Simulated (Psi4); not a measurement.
**Frequency calculation, with input and output: H2 (part 1 of 4)**

The run: frequency calculation of H2, SMILES [H][H]. Method and program: PBE/6-31G*, RKS (Psi4 1.11).

The geometry was optimised with PBE/6-31G*.

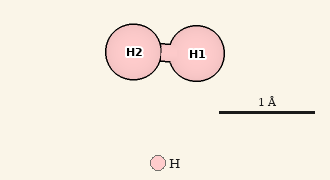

**Figure 1.** The structure as given in the input (ball-and-stick view, seen at a tilt; atoms are numbered from 1 in the order of the input). Bond lengths as drawn: H–H 0.75 Å.

## Input file (calc.dat)
```
memory 1600 MB

molecule mol {
  H      0.60688177    -0.18854553     0.31456003
  H     -0.60688177     0.18854553    -0.31456003
  units bohr
  symmetry c1
}

set globals {
  basis 6-31G*
  puream true
  scf_type pk
  dft_radial_points 75
  dft_spherical_points 302
  rotational_symmetry_number 2
}

e_tot = frequencies('pbe')
```

Run on 1 thread of Intel Xeon @ 2.90GHz (Ice Lake), 64 GiB of memory available, shared host.

Launched with:
```bash
psi4 -i calc.dat -o calc.out -n 1
```

## Log
```
Psi4 1.11 release

         ----------------------------------------------------------
                                   FINDIF
         ----------------------------------------------------------

  Using finite-differences of gradients to determine vibrational frequencies and
  normal modes. Resulting frequencies are only valid at stationary points.
    Generating geometries for use with 3-point formula.
    Displacement size will be 5.00e-03.
    Number of atoms is 2.
    Number of irreps is 1.
    Number of SALCs is 3.
    Translations projected? 1. Rotations projected? 0.
    Index of SALCs per irrep:
      1 :  0  1  2
    Number of SALCs per irrep:
      Irrep 1: 3
    Number of geometries (including reference) is 7.
    Number of displacements per irrep:
      Irrep 1: 6
 7 displacements needed ...

  //>>>>>>>>>>>>>>>>>>>>>>>>>>>>>>>>>>>//
  //    FiniteDifference Computations  //
  //<<<<<<<<<<<<<<<<<<<<<<<<<<<<<<<<<<<//

    -----------------------------------------------------------------------
                               Psi4 1.11 release

    h
    h
    h

    -----------------------------------------------------------------------

    Memory:     1.5 GiB
    Threads:    1
                ecpint, einsums, f̶o̶r̶t̶e̶, gauxc, gcp, g̶d̶m̶a̶, geometric, g̶p̶u̶_̶d̶f̶c̶c̶,
                i̶n̶t̶e̶g̶r̶a̶t̶o̶r̶x̶x̶, i̶p̶i̶, libefp, m̶d̶i̶, m̶p̶2̶d̶, m̶r̶c̶c̶, ooo,
                o̶p̶e̶n̶f̶e̶r̶m̶i̶o̶n̶p̶s̶i̶4̶, pcmsolver, p̶s̶i̶4̶f̶o̶c̶k̶c̶i̶, p̶s̶i̶x̶a̶s̶,
                p̶y̶e̶i̶n̶s̶u̶m̶s̶, r̶e̶s̶p̶, s̶i̶m̶i̶n̶t̶, s̶n̶s̶m̶p̶2̶,
                v̶2̶r̶d̶m̶_̶c̶a̶s̶s̶c̶f̶

gradient() will perform analytic gradient computation.

   => Loading Basis Set <=

    Name: 6-31G*
    Role: ORBITAL
    Keyword: BASIS

         ---------------------------------------------------------
                                   SCF
                              RKS Reference
                        1 Threads,   1525 MiB Core
         ---------------------------------------------------------

  ==> Geometry <==

    Molecular point group: c1
    Full point group: D_inf_h

    Geometry (in Bohr), charge = 0, multiplicity = 1:

       Center              X                  Y                   Z               Mass
    ------------   -----------------  -----------------  -----------------  -----------------
         H            0.709085969481    -0.000000000000    -0.000000000000     1.007825032230
         H           -0.709085969481     0.000000000000     0.000000000000     1.007825032230

  Running in c1 symmetry.

  Rotational constants: A = ************  B =     59.39930  C =     59.39930 [cm^-1]
  Rotational constants: A = ************  B = 1780746.14430  C = 1780746.14430 [MHz]
  Nuclear repulsion =    0.705133117167601

  Charge       = 0
  Multiplicity = 1
  Electrons    = 2
  Nalpha       = 1
  Nbeta        = 1

  ==> Algorithm <==

  SCF Algorithm Type is PK.
  DIIS enabled.
  MOM disabled.
  Fractional occupation disabled.
  Guess Type is SAD.
  Energy threshold   = 1.00e-08
  Density threshold  = 1.00e-08
  Integral threshold = 1.00e-12

  ==> Primary Basis <==

  Basis Set: 6-31G*
    Blend: 6-31G*
    Number of shells: 4
    Number of basis functions: 4
    Number of Cartesian functions: 4
    Spherical Harmonics?: true
    Max angular momentum: 0

  ==> DFT Potential <==

   => LibXC <=

    Version 7.1.2

   => Composite Functional: PBE <=

    PBE GGA Exchange-Correlation Functional

    Deriv               =              1
    GGA                 =           TRUE
    Meta                =          FALSE

    Exchange Hybrid     =          FALSE
    MP2 Hybrid          =          FALSE

   => Exchange Functionals <=

    1.0000     XC_GGA_X_PBE

   => Correlation Functionals <=

    1.0000     XC_GGA_C_PBE

   => LibXC Density Thresholds  <==

    XC_GGA_C_PBE:  1.00E-12
    XC_GGA_X_PBE:  1.00E-15

   => Molecular Quadrature <=

    Radial Scheme          =       TREUTLER
    Pruning Scheme         =           NONE
    Nuclear Scheme         =       TREUTLER

    Blocking Scheme        =         OCTREE
    BS radius alpha        =              1
    Pruning alpha          =              1
    Radial Points          =             75
    Spherical Points       =            302
    Total Points           =          44640
    Total Blocks           =            394
    Max Points             =            256
    Max Functions          =              4
    Weights Tolerance      =       1.00E-15

  ==> Integral Setup <==

  Using in-core PK algorithm.
   Calculation information:
      Number of atoms:                   2
      Number of AO shells:               4
      Number of primitives:              8
      Number of atomic orbitals:         4
      Number of basis functions:         4

      Integral cutoff                 1.00e-12
      Number of threads:                 1

  Performing in-core PK
  Using 110 doubles for integral storage.
  We computed 55 shell quartets total.
  Whereas there are 55 unique shell quartets.

  ==> DiskJK: Disk-Based J/K Matrices <==

    J tasked:                  Yes
    K tasked:                   No
    wK tasked:                  No
    Memory [MiB]:             1138
    Schwarz Cutoff:          1E-12

  Cached 100.0% of DFT collocation blocks in 0.005 [GiB].

  Minimum eigenvalue in the overlap matrix is 9.8378785126E-02.
  Reciprocal condition number of the overlap matrix is 3.4772731500E-02.
    Using symmetric orthogonalization.

  ==> Pre-Iterations <==

  SCF Guess: Superposition of Atomic Densities via on-the-fly atomic UHF (no occupation information).

   -------------------------
    Irrep   Nso     Nmo
   -------------------------
     A          4       4
   -------------------------
    Total       4       4
   -------------------------

  ==> Iterations <==

                        Total Energy        Delta E     RMS |[F,P]|

   @RKS iter SAD:    -0.95842756428025   -9.58428e-01   0.00000e+00
   @RKS iter   1:    -1.15687935948379   -1.98452e-01   1.91816e-02 ADIIS/DIIS
   @RKS iter   2:    -1.16165738715124   -4.77803e-03   4.82563e-03 ADIIS/DIIS
   @RKS iter   3:    -1.16197664196297   -3.19255e-04   3.80977e-05 DIIS
   @RKS iter   4:    -1.16197666188495   -1.99220e-08   5.28386e-08 DIIS
   @RKS iter   5:    -1.16197666188499   -4.04121e-14   5.07815e-11 DIIS
  Energy and wave function converged.

  ==> Post-Iterations <==

   Electrons on quadrature grid:
      Ntotal   =    2.0000000053 ; deviation = 5.296e-09

    Orbital Energies [Eh]
    ---------------------

    Doubly Occupied:

       1A     -0.379314

    Virtual:

       2A      0.076823     3A      0.556562     4A      1.047471

    Final Occupation by Irrep:
              A
    DOCC [     1 ]
    NA   [     1 ]
    NB   [     1 ]

  @RKS Final Energy:    -1.16197666188499

   => Energetics <=

    Nuclear Repulsion Energy =              0.7051331171676006
    One-Electron Energy =                  -2.4832877665354438
    Two-Electron Energy =                   1.3035567036591700
    DFT Exchange-Correlation Energy =      -0.6873787161763150
    Empirical Dispersion Energy =           0.0000000000000000
    VV10 Nonlocal Energy =                  0.0000000000000000
    Total Energy =                         -1.1619766618849883

Computation Completed

Properties will be evaluated at   0.000000,   0.000000,   0.000000 [a0]

Properties computed using the SCF density matrix

 Multipole Moments:

 ------------------------------------------------------------------------------------
     Multipole            Electronic (a.u.)      Nuclear  (a.u.)        Total (a.u.)
 ------------------------------------------------------------------------------------

 L = 1.  Multiply by 2.5417464519 to convert [e a0] to [Debye]
 Dipole X            :         -0.0000000            0.0000000           -0.0000000
 Dipole Y            :          0.0000000            0.0000000            0.0000000
 Dipole Z            :          0.0000000            0.0000000            0.0000000
 Magnitude           :                                                    0.0000000

 ------------------------------------------------------------------------------------

	total time  =          1 seconds =       0.02 minutes

         ------------------------------------------------------------
                                   SCF GRAD
         ------------------------------------------------------------

  ==> Geometry <==

    Molecular point group: c1
    Full point group: D_inf_h

    Geometry (in Bohr), charge = 0, multiplicity = 1:

       Center              X                  Y                   Z               Mass
    ------------   -----------------  -----------------  -----------------  -----------------
         H            0.709085969481    -0.000000000000    -0.000000000000     1.007825032230
         H           -0.709085969481     0.000000000000     0.000000000000     1.007825032230

  Nuclear repulsion =    0.705133117167601

  ==> Basis Set <==

  Basis Set: 6-31G*
    Blend: 6-31G*
    Number of shells: 4
    Number of basis functions: 4
    Number of Cartesian functions: 4
    Spherical Harmonics?: true
    Max angular momentum: 0

  ==> DirectJKGrad: Integral-Direct SCF Gradients <==

    Gradient:                    1
    J tasked:                  Yes
    K tasked:                   No
    wK tasked:                  No
    Integrals threads:           1
    Schwarz Cutoff:          1E-12

   => Molecular Quadrature <=

    Radial Scheme          =       TREUTLER
    Pruning Scheme         =           NONE
    Nuclear Scheme         =       TREUTLER

    Blocking Scheme        =         OCTREE
    BS radius alpha        =              1
    Pruning alpha          =              1
    Radial Points          =             75
    Spherical Points       =            302
    Total Points           =          44640
    Total Blocks           =            394
    Max Points             =            256
    Max Functions          =              4
    Weights Tolerance      =       1.00E-15

  -Total Gradient:
     Atom            X                  Y                   Z
    ------   -----------------  -----------------  -----------------
       1       -0.000000999239     0.000000000000    -0.000000000000
       2        0.000000999239    -0.000000000000     0.000000000000

	total time  =          0 seconds =       0.00 minutes

    Psi4 run time: 0:00:01.04

    -----------------------------------------------------------------------
                               Psi4 1.11 release

    h
    h
    h

    -----------------------------------------------------------------------

    Memory:     1.5 GiB
    Threads:    1
                ecpint, einsums, f̶o̶r̶t̶e̶, gauxc, gcp, g̶d̶m̶a̶, geometric, g̶p̶u̶_̶d̶f̶c̶c̶,
                i̶n̶t̶e̶g̶r̶a̶t̶o̶r̶x̶x̶, i̶p̶i̶, libefp, m̶d̶i̶, m̶p̶2̶d̶, m̶r̶c̶c̶, ooo,
                o̶p̶e̶n̶f̶e̶r̶m̶i̶o̶n̶p̶s̶i̶4̶, pcmsolver, p̶s̶i̶4̶f̶o̶c̶k̶c̶i̶, p̶s̶i̶x̶a̶s̶,
                p̶y̶e̶i̶n̶s̶u̶m̶s̶, r̶e̶s̶p̶, s̶i̶m̶i̶n̶t̶, s̶n̶s̶m̶p̶2̶,
                v̶2̶r̶d̶m̶_̶c̶a̶s̶s̶c̶f̶

gradient() will perform analytic gradient computation.

  ==> Geometry <==

    Molecular point group: c1
    Full point group: D_inf_h

    Geometry (in Bohr), charge = 0, multiplicity = 1:

       Center              X                  Y                   Z               Mass
    ------------   -----------------  -----------------  -----------------  -----------------
         H            0.705564187753    -0.000000000000    -0.000000000000     1.007825032230
         H           -0.705564187753     0.000000000000     0.000000000000     1.007825032230

  Running in c1 symmetry.

  Rotational constants: A = ************  B =     59.99375  C =     59.99375 [cm^-1]
  Rotational constants: A = ************  B = 1798567.48785  C = 1798567.48785 [MHz]
  Nuclear repulsion =    0.708652747232934

  Charge       = 0
  Multiplicity = 1
  Electrons    = 2
  Nalpha       = 1
  Nbeta        = 1

   => Molecular Quadrature <=

    Radial Scheme          =       TREUTLER
    Pruning Scheme         =           NONE
    Nuclear Scheme         =       TREUTLER

    Blocking Scheme        =         OCTREE
    BS radius alpha        =              1
    Pruning alpha          =              1
    Radial Points          =             75
    Spherical Points       =            302
    Total Points           =          44640
    Total Blocks           =            396
    Max Points             =            256
    Max Functions          =              4
    Weights Tolerance      =       1.00E-15

  ==> DiskJK: Disk-Based J/K Matrices <==

    J tasked:                  Yes
    K tasked:                   No
    wK tasked:                  No
    Memory [MiB]:             1138
    Schwarz Cutoff:          1E-12

  Cached 100.0% of DFT collocation blocks in 0.005 [GiB].

  Minimum eigenvalue in the overlap matrix is 9.7612758814E-02.
  Reciprocal condition number of the overlap matrix is 3.4459560691E-02.
    Using symmetric orthogonalization.

  ==> Iterations <==

                        Total Energy        Delta E     RMS |[F,P]|

   @RKS iter SAD:    -0.95771262439862   -9.57713e-01   0.00000e+00
   @RKS iter   1:    -1.15677539042013   -1.99063e-01   1.93579e-02 ADIIS/DIIS
   @RKS iter   2:    -1.16163884627902   -4.86346e-03   4.89724e-03 ADIIS/DIIS
   @RKS iter   3:    -1.16196760259099   -3.28756e-04   3.97823e-05 DIIS
   @RKS iter   4:    -1.16196762431186   -2.17209e-08   5.52065e-08 DIIS
   @RKS iter   5:    -1.16196762431190   -4.08562e-14   5.31529e-11 DIIS
  Energy and wave function converged.

  ==> Post-Iterations <==

   Electrons on quadrature grid:
      Ntotal   =    2.0000000054 ; deviation = 5.378e-09

    Final Occupation by Irrep:
              A
    DOCC [     1 ]
    NA   [     1 ]
    NB   [     1 ]

  @RKS Final Energy:    -1.16196762431190

   => Energetics <=

    Nuclear Repulsion Energy =              0.7086527472329341
    One-Electron Energy =                  -2.4882028423043252
    Two-Electron Energy =                   1.3061440318578670
    DFT Exchange-Correlation Energy =      -0.6885615610983736
    Empirical Dispersion Energy =           0.0000000000000000
    VV10 Nonlocal Energy =                  0.0000000000000000
    Total Energy =                         -1.1619676243118979

Computation Completed

Properties will be evaluated at   0.000000,   0.000000,   0.000000 [a0]

Properties computed using the SCF density matrix

 Multipole Moments:

 ------------------------------------------------------------------------------------
     Multipole            Electronic (a.u.)      Nuclear  (a.u.)        Total (a.u.)
 ------------------------------------------------------------------------------------

 L = 1.  Multiply by 2.5417464519 to convert [e a0] to [Debye]
 Dipole X            :         -0.0000000            0.0000000           -0.0000000
 Dipole Y            :          0.0000000            0.0000000            0.0000000
 Dipole Z            :          0.0000000            0.0000000            0.0000000
 Magnitude           :                                                    0.0000000

 ------------------------------------------------------------------------------------

	total time  =          0 seconds =       0.00 minutes

         ------------------------------------------------------------
                                   SCF GRAD
         ------------------------------------------------------------

  ==> Geometry <==

    Molecular point group: c1
    Full point group: D_inf_h

    Geometry (in Bohr), charge = 0, multiplicity = 1:
```

Run time: the Psi4 run behind this (2 atoms in its input) took 8.1 s on one thread of Intel Xeon Platinum 8375C (Ice Lake). The machine was shared with other jobs.
